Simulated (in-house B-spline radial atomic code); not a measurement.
Level of theory: scalar-relativistic (spin-free one-electron X2C) B97-1, spin-polarised, spherical fractional occupations, Fermi nucleus, basis-set limit. Computed with an in-house B-spline radial code. The occupation of the 5f shell is varied from Es³⁺ ([Rn] 5f10 (high spin)) to Es²⁺ ([Rn] 5f11 (high spin)), with spherical fractional occupations. Wanted, and plotted below: the total energy less the straight line between the end points, and the eigenvalue of 5f↓ (the dashed line is minus the energy to take the whole electron out).

The curve is convex (below the straight line), with the largest deviation among the points computed, −1.73 eV, at 0.5. The end points differ by 24.5 eV, the energy to take the electron out. The eigenvalue, which is the slope of the energy (Janak's theorem), moves from −31.6 eV at 0 to −17.8 eV at 1; for a straight line it would stay constant, and a parabola would sag by an eighth of this change, scaled to a whole electron, 1.73 eV. Convexity is the mark of the delocalisation error, which puts fractional charges too low; for p, d and f shells the spherical spreading of the fraction adds to it. Exact exchange at spherical fractional occupations leaves self-interaction in partly filled shells, which adds to the curvature.

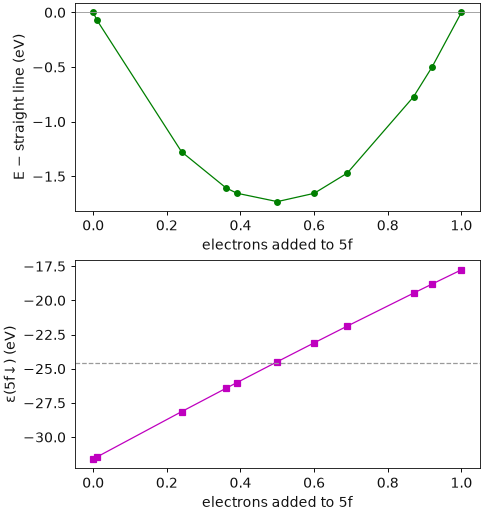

Cost: 11 timed runs behind this took 0.26 to 0.4 s of wall time each (median 0.28 s), on one thread (processor not recorded).
